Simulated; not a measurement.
# Run report: AlH4SClO, molecular dynamics (part 1 of 3)

System: AlH4SClO.
Method: RKS PBE/6-31G*.

It belongs to a series of runs on one base structure; here: dynamics from the highest image of the converged band. Figures and captions count atoms from 1; the log counts them from 0 in places.

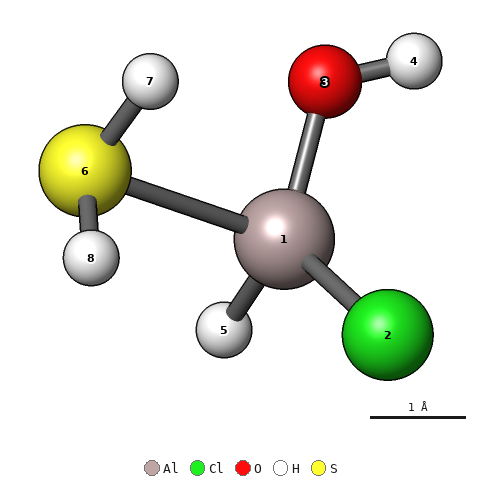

Fig. 1: The input geometry (ball-and-stick view, seen at a tilt; atoms are numbered from 1 in the order of the input). Sticks mark near contacts.

Input file
```yaml
crystal:
  periodic: [false, false, false]
  atoms:
    - { symbol: Al, position_ang: [-0.03683, -0.012859, 0.184037] }
    - { symbol: Cl, position_ang: [-1.7e-05, -1.051128, 2.079153] }
    - { symbol: O, position_ang: [1.485927, 0.182718, -0.640439] }
    - { symbol: H, position_ang: [2.041763, -0.603821, -0.778325] }
    - { symbol: H, position_ang: [-1.432976, -0.050548, -0.58314] }
    - { symbol: S, position_ang: [0.00511, 2.413565, 0.975078] }
    - { symbol: H, position_ang: [1.301904, 2.313276, 1.37173] }
    - { symbol: H, position_ang: [-0.481983, 2.208795, 2.228105] }
basis:
  gaussian: { orbitals: "6-31G*" }
hamiltonian:
  xc: pbe
md:
  timestep: 0.5
  n_steps: 200
  ensemble: nve
  temperature: 300.0
  initial_velocities: maxwell_boltzmann
  seed: 7249
```

Hardware: 2 threads of Arm Neoverse V1, 24 GiB of memory available, shared host.

Launch command:
```bash
dft run input.yaml --threads 2 --pin off --max-ram 3072MiB --backend cpu --events-out ev --progress --plain --runs-dir out
```

Output
```
Engine: dft, aarch64-unknown-linux-gnu
Functional definition: PBE
  parameter kappa = 0.804
  parameter beta = 0.06672455060314922
  exchange = pbe_x(kappa = kappa, mu = beta*pi^2/3)
  correlation = pbe_c(beta = beta)
964 factors; their error is unknown
mean field evaluation 1: about -32046.2482 eV, gradient 6.0e1 eV
mean field evaluation 2: about -31937.3427 eV, gradient 1.8e2 eV
mean field evaluation 4: about -32052.5572 eV, gradient 1.3e1 eV
mean field evaluation 8: about -32053.0376 eV, gradient 2.5e-1 eV
mean field evaluation 16: about -32053.0006 eV, gradient 6.2e-5 eV
mean field -32053.00059214 eV, -1177.9260454570 hartree, gradient 6.2e-5 eV, S^2 0.000000; 0 other end points of the search recorded, 0 dependent functions left out
the calculation of the forces begins
reference -32053.00063680 eV, -1177.9260470983 hartree; 29, 29 occupied and 51, 51 virtual orbitals, 964 factors
md step     0: t =     0.00 fs  T =   300.0 K  F+E_penalty+E_count = -32053.00059214 eV  E_kin = 0.232668 eV  conserved = -32052.76792414 eV  (25 SCF iters)
these checks for a lower state are left out or cut short: starts, cluster_reference, orbital_swaps, neighbouring_geometries, increment
964 factors; their error is unknown
mean field -32052.99716684 eV, -1177.9259195794 hartree, gradient 2.5e-5 eV, S^2 0.000000; 0 other end points of the search recorded, 0 dependent functions left out
the calculation of the forces begins
reference -32052.99721145 eV, -1177.9259212191 hartree; 29, 29 occupied and 51, 51 virtual orbitals, 964 factors
md step     1: t =     0.50 fs  T =   295.6 K  F+E_penalty+E_count = -32052.99716684 eV  E_kin = 0.229270 eV  conserved = -32052.76789639 eV  (26 SCF iters)
[... from here on the SCF iterations and repeated set-up lines of each step are left out, up to the last step ...]
md step     2: t =     1.00 fs  T =   283.1 K  F+E_penalty+E_count = -32052.98733540 eV  E_kin = 0.219573 eV  conserved = -32052.76776195 eV  (26 SCF iters)
md step     3: t =     1.50 fs  T =   265.3 K  F+E_penalty+E_count = -32052.97328571 eV  E_kin = 0.205736 eV  conserved = -32052.76754984 eV  (26 SCF iters)
md step     4: t =     2.00 fs  T =   246.4 K  F+E_penalty+E_count = -32052.95838500 eV  E_kin = 0.191065 eV  conserved = -32052.76732012 eV  (26 SCF iters)
md step     5: t =     2.50 fs  T =   230.9 K  F+E_penalty+E_count = -32052.94623553 eV  E_kin = 0.179088 eV  conserved = -32052.76714782 eV  (26 SCF iters)
md step     6: t =     3.00 fs  T =   222.3 K  F+E_penalty+E_count = -32052.93951971 eV  E_kin = 0.172426 eV  conserved = -32052.76709375 eV  (26 SCF iters)
md step     7: t =     3.50 fs  T =   221.6 K  F+E_penalty+E_count = -32052.93907686 eV  E_kin = 0.171900 eV  conserved = -32052.76717659 eV  (26 SCF iters)
md step     8: t =     4.00 fs  T =   227.3 K  F+E_penalty+E_count = -32052.94362280 eV  E_kin = 0.176259 eV  conserved = -32052.76736333 eV  (26 SCF iters)
md step     9: t =     4.50 fs  T =   235.5 K  F+E_penalty+E_count = -32052.95025170 eV  E_kin = 0.182667 eV  conserved = -32052.76758423 eV  (26 SCF iters)
md step    10: t =     5.00 fs  T =   242.1 K  F+E_penalty+E_count = -32052.95549341 eV  E_kin = 0.187728 eV  conserved = -32052.76776577 eV  (26 SCF iters)
md step    11: t =     5.50 fs  T =   243.2 K  F+E_penalty+E_count = -32052.95645372 eV  E_kin = 0.188596 eV  conserved = -32052.76785764 eV  (26 SCF iters)
md step    12: t =     6.00 fs  T =   236.9 K  F+E_penalty+E_count = -32052.95160327 eV  E_kin = 0.183757 eV  conserved = -32052.76784628 eV  (27 SCF iters)
md step    13: t =     6.50 fs  T =   223.4 K  F+E_penalty+E_count = -32052.94100603 eV  E_kin = 0.173254 eV  conserved = -32052.76775239 eV  (27 SCF iters)
md step    14: t =     7.00 fs  T =   204.3 K  F+E_penalty+E_count = -32052.92604257 eV  E_kin = 0.158431 eV  conserved = -32052.76761118 eV  (27 SCF iters)
md step    15: t =     7.50 fs  T =   182.3 K  F+E_penalty+E_count = -32052.90887048 eV  E_kin = 0.141412 eV  conserved = -32052.76745876 eV  (27 SCF iters)
md step    16: t =     8.00 fs  T =   160.6 K  F+E_penalty+E_count = -32052.89185805 eV  E_kin = 0.124534 eV  conserved = -32052.76732375 eV  (27 SCF iters)
md step    17: t =     8.50 fs  T =   141.7 K  F+E_penalty+E_count = -32052.87714015 eV  E_kin = 0.109918 eV  conserved = -32052.76722191 eV  (27 SCF iters)
md step    18: t =     9.00 fs  T =   127.9 K  F+E_penalty+E_count = -32052.86634149 eV  E_kin = 0.099179 eV  conserved = -32052.76716240 eV  (27 SCF iters)
md step    19: t =     9.50 fs  T =   120.3 K  F+E_penalty+E_count = -32052.86041488 eV  E_kin = 0.093264 eV  conserved = -32052.76715081 eV  (26 SCF iters)
md step    20: t =    10.00 fs  T =   119.1 K  F+E_penalty+E_count = -32052.85954529 eV  E_kin = 0.092355 eV  conserved = -32052.76719034 eV  (27 SCF iters)
md step    21: t =    10.50 fs  T =   123.5 K  F+E_penalty+E_count = -32052.86309996 eV  E_kin = 0.095820 eV  conserved = -32052.76728019 eV  (27 SCF iters)
md step    22: t =    11.00 fs  T =   131.8 K  F+E_penalty+E_count = -32052.86964973 eV  E_kin = 0.102237 eV  conserved = -32052.76741244 eV  (27 SCF iters)
md step    23: t =    11.50 fs  T =   141.2 K  F+E_penalty+E_count = -32052.87711197 eV  E_kin = 0.109544 eV  conserved = -32052.76756833 eV  (27 SCF iters)
md step    24: t =    12.00 fs  T =   148.7 K  F+E_penalty+E_count = -32052.88306339 eV  E_kin = 0.115346 eV  conserved = -32052.76771740 eV  (27 SCF iters)
md step    25: t =    12.50 fs  T =   151.4 K  F+E_penalty+E_count = -32052.88523076 eV  E_kin = 0.117410 eV  conserved = -32052.76782068 eV  (27 SCF iters)
md step    26: t =    13.00 fs  T =   147.3 K  F+E_penalty+E_count = -32052.88210007 eV  E_kin = 0.114259 eV  conserved = -32052.76784080 eV  (27 SCF iters)
md step    27: t =    13.50 fs  T =   136.3 K  F+E_penalty+E_count = -32052.87348988 eV  E_kin = 0.105736 eV  conserved = -32052.76775434 eV  (27 SCF iters)
md step    28: t =    14.00 fs  T =   120.3 K  F+E_penalty+E_count = -32052.86087393 eV  E_kin = 0.093303 eV  conserved = -32052.76757068 eV  (27 SCF iters)
md step    29: t =    14.50 fs  T =   103.0 K  F+E_penalty+E_count = -32052.84721423 eV  E_kin = 0.079878 eV  conserved = -32052.76733611 eV  (27 SCF iters)
md step    30: t =    15.00 fs  T =    89.1 K  F+E_penalty+E_count = -32052.83621838 eV  E_kin = 0.069092 eV  conserved = -32052.76712600 eV  (27 SCF iters)
md step    31: t =    15.50 fs  T =    82.7 K  F+E_penalty+E_count = -32052.83117213 eV  E_kin = 0.064155 eV  conserved = -32052.76701695 eV  (22 SCF iters)
md step    32: t =    16.00 fs  T =    86.0 K  F+E_penalty+E_count = -32052.83377235 eV  E_kin = 0.066721 eV  conserved = -32052.76705152 eV  (22 SCF iters)
md step    33: t =    16.50 fs  T =    98.3 K  F+E_penalty+E_count = -32052.84347917 eV  E_kin = 0.076262 eV  conserved = -32052.76721757 eV  (27 SCF iters)
md step    34: t =    17.00 fs  T =   116.4 K  F+E_penalty+E_count = -32052.85770071 eV  E_kin = 0.090247 eV  conserved = -32052.76745387 eV  (27 SCF iters)
md step    35: t =    17.50 fs  T =   135.4 K  F+E_penalty+E_count = -32052.87272539 eV  E_kin = 0.105047 eV  conserved = -32052.76767885 eV  (27 SCF iters)
md step    36: t =    18.00 fs  T =   151.0 K  F+E_penalty+E_count = -32052.88496987 eV  E_kin = 0.117144 eV  conserved = -32052.76782591 eV  (27 SCF iters)
md step    37: t =    18.50 fs  T =   160.1 K  F+E_penalty+E_count = -32052.89202249 eV  E_kin = 0.124159 eV  conserved = -32052.76786385 eV  (27 SCF iters)
md step    38: t =    19.00 fs  T =   161.6 K  F+E_penalty+E_count = -32052.89315409 eV  E_kin = 0.125355 eV  conserved = -32052.76779951 eV  (27 SCF iters)
md step    39: t =    19.50 fs  T =   156.8 K  F+E_penalty+E_count = -32052.88924735 eV  E_kin = 0.121582 eV  conserved = -32052.76766524 eV  (27 SCF iters)
md step    40: t =    20.00 fs  T =   148.0 K  F+E_penalty+E_count = -32052.88231658 eV  E_kin = 0.114813 eV  conserved = -32052.76750328 eV  (27 SCF iters)
md step    41: t =    20.50 fs  T =   138.6 K  F+E_penalty+E_count = -32052.87485802 eV  E_kin = 0.107506 eV  conserved = -32052.76735168 eV  (27 SCF iters)
md step    42: t =    21.00 fs  T =   131.5 K  F+E_penalty+E_count = -32052.86924052 eV  E_kin = 0.102002 eV  conserved = -32052.76723824 eV  (27 SCF iters)
md step    43: t =    21.50 fs  T =   129.0 K  F+E_penalty+E_count = -32052.86725420 eV  E_kin = 0.100076 eV  conserved = -32052.76717789 eV  (27 SCF iters)
md step    44: t =    22.00 fs  T =   132.4 K  F+E_penalty+E_count = -32052.86985897 eV  E_kin = 0.102685 eV  conserved = -32052.76717433 eV  (27 SCF iters)
md step    45: t =    22.50 fs  T =   141.7 K  F+E_penalty+E_count = -32052.87711366 eV  E_kin = 0.109890 eV  conserved = -32052.76722336 eV  (27 SCF iters)
md step    46: t =    23.00 fs  T =   155.9 K  F+E_penalty+E_count = -32052.88823720 eV  E_kin = 0.120921 eV  conserved = -32052.76731624 eV  (27 SCF iters)
md step    47: t =    23.50 fs  T =   173.2 K  F+E_penalty+E_count = -32052.90175075 eV  E_kin = 0.134309 eV  conserved = -32052.76744146 eV  (27 SCF iters)
md step    48: t =    24.00 fs  T =   190.9 K  F+E_penalty+E_count = -32052.91567176 eV  E_kin = 0.148088 eV  conserved = -32052.76758407 eV  (27 SCF iters)
md step    49: t =    24.50 fs  T =   206.4 K  F+E_penalty+E_count = -32052.92776700 eV  E_kin = 0.160044 eV  conserved = -32052.76772329 eV  (27 SCF iters)
md step    50: t =    25.00 fs  T =   216.7 K  F+E_penalty+E_count = -32052.93589738 eV  E_kin = 0.168067 eV  conserved = -32052.76783031 eV  (27 SCF iters)
md step    51: t =    25.50 fs  T =   220.0 K  F+E_penalty+E_count = -32052.93847413 eV  E_kin = 0.170602 eV  conserved = -32052.76787263 eV  (27 SCF iters)
md step    52: t =    26.00 fs  T =   215.5 K  F+E_penalty+E_count = -32052.93496146 eV  E_kin = 0.167139 eV  conserved = -32052.76782268 eV  (27 SCF iters)
md step    53: t =    26.50 fs  T =   204.5 K  F+E_penalty+E_count = -32052.92626503 eV  E_kin = 0.158588 eV  conserved = -32052.76767726 eV  (27 SCF iters)
md step    54: t =    27.00 fs  T =   189.9 K  F+E_penalty+E_count = -32052.91475756 eV  E_kin = 0.147291 eV  conserved = -32052.76746691 eV  (27 SCF iters)
md step    55: t =    27.50 fs  T =   176.0 K  F+E_penalty+E_count = -32052.90377967 eV  E_kin = 0.136525 eV  conserved = -32052.76725467 eV  (27 SCF iters)
md step    56: t =    28.00 fs  T =   167.0 K  F+E_penalty+E_count = -32052.89665959 eV  E_kin = 0.129545 eV  conserved = -32052.76711494 eV  (27 SCF iters)
md step    57: t =    28.50 fs  T =   165.7 K  F+E_penalty+E_count = -32052.89557831 eV  E_kin = 0.128478 eV  conserved = -32052.76710070 eV  (27 SCF iters)
md step    58: t =    29.00 fs  T =   172.2 K  F+E_penalty+E_count = -32052.90076436 eV  E_kin = 0.133546 eV  conserved = -32052.76721823 eV  (27 SCF iters)
md step    59: t =    29.50 fs  T =   184.3 K  F+E_penalty+E_count = -32052.91039337 eV  E_kin = 0.142969 eV  conserved = -32052.76742483 eV  (27 SCF iters)
md step    60: t =    30.00 fs  T =   198.0 K  F+E_penalty+E_count = -32052.92123385 eV  E_kin = 0.153585 eV  conserved = -32052.76764923 eV  (27 SCF iters)
md step    61: t =    30.50 fs  T =   208.8 K  F+E_penalty+E_count = -32052.92973568 eV  E_kin = 0.161913 eV  conserved = -32052.76782223 eV  (27 SCF iters)
md step    62: t =    31.00 fs  T =   213.0 K  F+E_penalty+E_count = -32052.93310628 eV  E_kin = 0.165207 eV  conserved = -32052.76789976 eV  (27 SCF iters)
md step    63: t =    31.50 fs  T =   209.1 K  F+E_penalty+E_count = -32052.93001617 eV  E_kin = 0.162145 eV  conserved = -32052.76787142 eV  (27 SCF iters)
md step    64: t =    32.00 fs  T =   197.3 K  F+E_penalty+E_count = -32052.92079296 eV  E_kin = 0.153037 eV  conserved = -32052.76775558 eV  (27 SCF iters)
md step    65: t =    32.50 fs  T =   180.0 K  F+E_penalty+E_count = -32052.90716100 eV  E_kin = 0.139572 eV  conserved = -32052.76758868 eV  (27 SCF iters)
md step    66: t =    33.00 fs  T =   160.2 K  F+E_penalty+E_count = -32052.89168660 eV  E_kin = 0.124274 eV  conserved = -32052.76741256 eV  (27 SCF iters)
md step    67: t =    33.50 fs  T =   141.6 K  F+E_penalty+E_count = -32052.87711801 eV  E_kin = 0.109853 eV  conserved = -32052.76726479 eV  (27 SCF iters)
md step    68: t =    34.00 fs  T =   127.2 K  F+E_penalty+E_count = -32052.86578573 eV  E_kin = 0.098615 eV  conserved = -32052.76717091 eV  (27 SCF iters)
md step    69: t =    34.50 fs  T =   118.7 K  F+E_penalty+E_count = -32052.85918657 eV  E_kin = 0.092045 eV  conserved = -32052.76714147 eV  (27 SCF iters)
md step    70: t =    35.00 fs  T =   116.9 K  F+E_penalty+E_count = -32052.85780250 eV  E_kin = 0.090629 eV  conserved = -32052.76717387 eV  (26 SCF iters)
md step    71: t =    35.50 fs  T =   121.0 K  F+E_penalty+E_count = -32052.86113114 eV  E_kin = 0.093874 eV  conserved = -32052.76725719 eV  (27 SCF iters)
md step    72: t =    36.00 fs  T =   129.6 K  F+E_penalty+E_count = -32052.86785731 eV  E_kin = 0.100481 eV  conserved = -32052.76737646 eV  (27 SCF iters)
md step    73: t =    36.50 fs  T =   140.0 K  F+E_penalty+E_count = -32052.87609721 eV  E_kin = 0.108583 eV  conserved = -32052.76751451 eV  (27 SCF iters)
md step    74: t =    37.00 fs  T =   149.6 K  F+E_penalty+E_count = -32052.88368535 eV  E_kin = 0.116034 eV  conserved = -32052.76765143 eV  (27 SCF iters)
md step    75: t =    37.50 fs  T =   155.7 K  F+E_penalty+E_count = -32052.88851054 eV  E_kin = 0.120749 eV  conserved = -32052.76776117 eV  (27 SCF iters)
md step    76: t =    38.00 fs  T =   156.2 K  F+E_penalty+E_count = -32052.88892060 eV  E_kin = 0.121105 eV  conserved = -32052.76781578 eV  (27 SCF iters)
md step    77: t =    38.50 fs  T =   150.0 K  F+E_penalty+E_count = -32052.88415591 eV  E_kin = 0.116364 eV  conserved = -32052.76779221 eV  (27 SCF iters)
md step    78: t =    39.00 fs  T =   138.0 K  F+E_penalty+E_count = -32052.87470147 eV  E_kin = 0.107021 eV  conserved = -32052.76768077 eV  (27 SCF iters)
md step    79: t =    39.50 fs  T =   122.4 K  F+E_penalty+E_count = -32052.86239537 eV  E_kin = 0.094896 eV  conserved = -32052.76749965 eV  (27 SCF iters)
md step    80: t =    40.00 fs  T =   106.8 K  F+E_penalty+E_count = -32052.85012354 eV  E_kin = 0.082827 eV  conserved = -32052.76729615 eV  (27 SCF iters)
md step    81: t =    40.50 fs  T =    95.3 K  F+E_penalty+E_count = -32052.84107884 eV  E_kin = 0.073944 eV  conserved = -32052.76713482 eV  (27 SCF iters)
md step    82: t =    41.00 fs  T =    91.2 K  F+E_penalty+E_count = -32052.83777191 eV  E_kin = 0.070699 eV  conserved = -32052.76707261 eV  (26 SCF iters)
md step    83: t =    41.50 fs  T =    95.5 K  F+E_penalty+E_count = -32052.84116536 eV  E_kin = 0.074032 eV  conserved = -32052.76713321 eV  (28 SCF iters)
md step    84: t =    42.00 fs  T =   107.0 K  F+E_penalty+E_count = -32052.85031069 eV  E_kin = 0.083014 eV  conserved = -32052.76729649 eV  (28 SCF iters)
md step    85: t =    42.50 fs  T =   122.7 K  F+E_penalty+E_count = -32052.86265264 eV  E_kin = 0.095145 eV  conserved = -32052.76750730 eV  (28 SCF iters)
md step    86: t =    43.00 fs  T =   138.2 K  F+E_penalty+E_count = -32052.87486548 eV  E_kin = 0.107166 eV  conserved = -32052.76769980 eV  (28 SCF iters)
md step    87: t =    43.50 fs  T =   149.6 K  F+E_penalty+E_count = -32052.88386864 eV  E_kin = 0.116047 eV  conserved = -32052.76782157 eV  (28 SCF iters)
md step    88: t =    44.00 fs  T =   154.5 K  F+E_penalty+E_count = -32052.88765532 eV  E_kin = 0.119809 eV  conserved = -32052.76784663 eV  (28 SCF iters)
md step    89: t =    44.50 fs  T =   152.1 K  F+E_penalty+E_count = -32052.88571480 eV  E_kin = 0.117934 eV  conserved = -32052.76778047 eV  (28 SCF iters)
md step    90: t =    45.00 fs  T =   143.6 K  F+E_penalty+E_count = -32052.87899510 eV  E_kin = 0.111348 eV  conserved = -32052.76764679 eV  (28 SCF iters)
md step    91: t =    45.50 fs  T =   131.6 K  F+E_penalty+E_count = -32052.86952843 eV  E_kin = 0.102046 eV  conserved = -32052.76748292 eV  (28 SCF iters)
md step    92: t =    46.00 fs  T =   119.3 K  F+E_penalty+E_count = -32052.85985962 eV  E_kin = 0.092534 eV  conserved = -32052.76732595 eV  (28 SCF iters)
md step    93: t =    46.50 fs  T =   109.9 K  F+E_penalty+E_count = -32052.85245369 eV  E_kin = 0.085247 eV  conserved = -32052.76720691 eV  (28 SCF iters)
md step    94: t =    47.00 fs  T =   105.8 K  F+E_penalty+E_count = -32052.84919565 eV  E_kin = 0.082050 eV  conserved = -32052.76714579 eV  (28 SCF iters)
md step    95: t =    47.50 fs  T =   108.2 K  F+E_penalty+E_count = -32052.85105767 eV  E_kin = 0.083907 eV  conserved = -32052.76715097 eV  (28 SCF iters)
md step    96: t =    48.00 fs  T =   117.0 K  F+E_penalty+E_count = -32052.85795770 eV  E_kin = 0.090738 eV  conserved = -32052.76721944 eV  (28 SCF iters)
md step    97: t =    48.50 fs  T =   130.8 K  F+E_penalty+E_count = -32052.86880680 eV  E_kin = 0.101469 eV  conserved = -32052.76733827 eV  (27 SCF iters)
md step    98: t =    49.00 fs  T =   147.3 K  F+E_penalty+E_count = -32052.88172052 eV  E_kin = 0.114234 eV  conserved = -32052.76748690 eV  (28 SCF iters)
md step    99: t =    49.50 fs  T =   163.4 K  F+E_penalty+E_count = -32052.89435628 eV  E_kin = 0.126717 eV  conserved = -32052.76763966 eV  (28 SCF iters)
md step   100: t =    50.00 fs  T =   176.1 K  F+E_penalty+E_count = -32052.90433223 eV  E_kin = 0.136564 eV  conserved = -32052.76776845 eV  (26 SCF iters)
md step   101: t =    50.50 fs  T =   182.9 K  F+E_penalty+E_count = -32052.90967956 eV  E_kin = 0.141833 eV  conserved = -32052.76784609 eV  (28 SCF iters)
md step   102: t =    51.00 fs  T =   182.4 K  F+E_penalty+E_count = -32052.90927334 eV  E_kin = 0.141423 eV  conserved = -32052.76784985 eV  (28 SCF iters)
md step   103: t =    51.50 fs  T =   174.6 K  F+E_penalty+E_count = -32052.90317350 eV  E_kin = 0.135404 eV  conserved = -32052.76776909 eV  (28 SCF iters)
md step   104: t =    52.00 fs  T =   161.4 K  F+E_penalty+E_count = -32052.89276832 eV  E_kin = 0.125156 eV  conserved = -32052.76761268 eV  (28 SCF iters)
md step   105: t =    52.50 fs  T =   145.9 K  F+E_penalty+E_count = -32052.88060087 eV  E_kin = 0.113185 eV  conserved = -32052.76741589 eV  (28 SCF iters)
md step   106: t =    53.00 fs  T =   132.2 K  F+E_penalty+E_count = -32052.86980049 eV  E_kin = 0.102565 eV  conserved = -32052.76723579 eV  (28 SCF iters)
```

The PBE/6-31G* dynamics run behind this (8 atoms in its input) took 4.6 min (wall time) on 2 threads of Arm Neoverse V1. The machine was shared with other jobs. The program was a development build.
